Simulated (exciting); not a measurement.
## A series of single points on CsRe

System: CsRe (P6/mmm, 2 atoms in the cell).
Method: Kohn-Sham DFT of a periodic cell, PBE, all-electron LAPW+lo, shipped species files, no spin polarisation (exciting sodium).

The 7 runs differ only in the geometry, by an even scaling of the cell at fixed fractional positions. The structure was built on a prototype by a generator; it need not be a known phase.

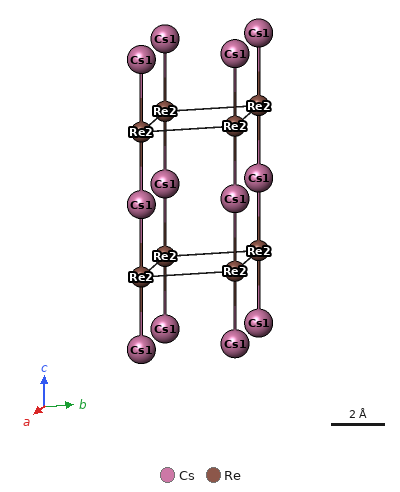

Figure 1. The structure of run 4 (ball-and-stick view of the cell of the calculation, seen slightly off an axis; bonded neighbours outside the cell are drawn too; atoms are numbered from 1 in the order of the input). An atom can appear more than once, as a periodic image.

### Input of run 4
```
<input>
  <title>CsRe</title>
  <structure speciespath="./" tshift="false">
    <crystal scale="1">
      <basevect>6.971868580101 0.000000000000 0.000000000000</basevect>
      <basevect>-3.485934280602 6.037815299241 0.000000000000</basevect>
      <basevect>0.000000000000 0.000000000000 10.641884427318</basevect>
    </crystal>
    <species speciesfile="Cs.xml" rmt="2.3">
      <atom coord="0.000000000000 0.000000000000 0.500000000000"/>
    </species>
    <species speciesfile="Re.xml" rmt="2.3">
      <atom coord="0.000000000000 0.000000000000 0.000000000000"/>
    </species>
  </structure>
  <groundstate do="fromscratch" ngridk="8 8 5" rgkmax="9" gmaxvr="14" lmaxapw="10" lmaxmat="10" lmaxvr="8" xctype="GGA_PBE" stype="Fermi Dirac" swidth="0.00183747" nempty="14" ValenceRelativity="iora*" epsengy="1e-05" epspot="1e-05" maxscl="60" tforce="true" outputlevel="normal"/>
</input>
```

Command:
```bash
OMP_NUM_THREADS=1 exciting_smp
```

Run 5 has the same physical settings and fractional positions; its lattice vectors (Å) are:
```
   3.713787    0.000000    0.000000
  -1.856894    3.216234    0.000000
   0.000000    0.000000    5.668738
```

### Results, with one run withheld

| run | volume per atom (Å³) | free energy per atom, from the lowest run given (meV) |
| --- | --- | --- |
| 1 | 31.200 | 0.00 |
| 2 | 31.863 | 27.67 |
| 3 | 32.527 | 56.43 |
| 4 | 33.191 | 86.96 |
| 5 | 33.855 | ? |
| 6 | 34.519 | 151.03 |
| 7 | 35.183 | 183.71 |

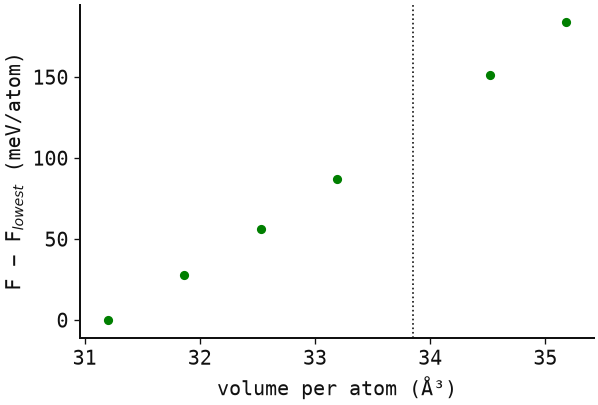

Figure 2. Free energy per atom of the runs given; the dotted line marks run 5.

What should run 5 give?

A cubic polynomial in V^(−2/3) (the Birch–Murnaghan form), fitted to the 6 runs given, misses them by at most 0.22 meV per atom. With x = V^(−2/3) − 0.09714 Å⁻², it reads F = 79.524 − 23645 x + 6.3425e+05 x² + 9.6955e+06 x³ (meV per atom). At run 5 it gives 118.57 meV per atom, and the run itself gives 118.62. The fit has no minimum inside this range.

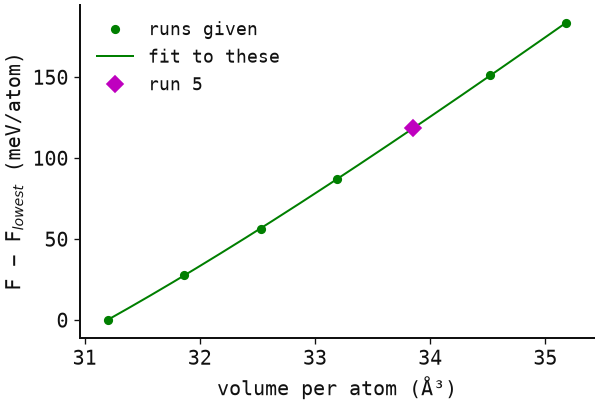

Figure 3. The fit and the withheld run.

### Some lines of the output (run 5)
```
[...]
 DOS at Fermi energy (states/Ha/cell)       :       123.83297809
 Absolute change in total energy   (target) :  0.211662E-04  ( 0.100000E-04)
 Total energy                               :    -24508.07238748
 DOS at Fermi energy (states/Ha/cell)       :       123.83299655
 Absolute change in total energy   (target) :  0.234977E-04  ( 0.100000E-04)
 Total energy                               :    -24508.07238707
 Fermi energy                               :         0.25246673
 DOS at Fermi energy (states/Ha/cell)       :       123.83299773
 Absolute change in total energy   (target) :  0.414693E-06  ( 0.100000E-04)
 Total energy                               :    -24508.07239620
 DOS at Fermi energy (states/Ha/cell)       :       123.83299203
 Absolute change in total energy   (target) :  0.913492E-05  ( 0.100000E-04)
 Total energy                               :    -24508.07240498
 DOS at Fermi energy (states/Ha/cell)       :       123.83298401
```

Notes: Spin–orbit coupling is left out, which matters for Re.

Wall time of the runs with 2 atoms in the input: PBE equation of state (6 runs), 2.9 to 4.5 min each; PBE single point, 3.6 min. They ran on one thread of Arm Neoverse V1. Each time covers all that its run computed. The hosts were shared with other jobs, which can slow a run.
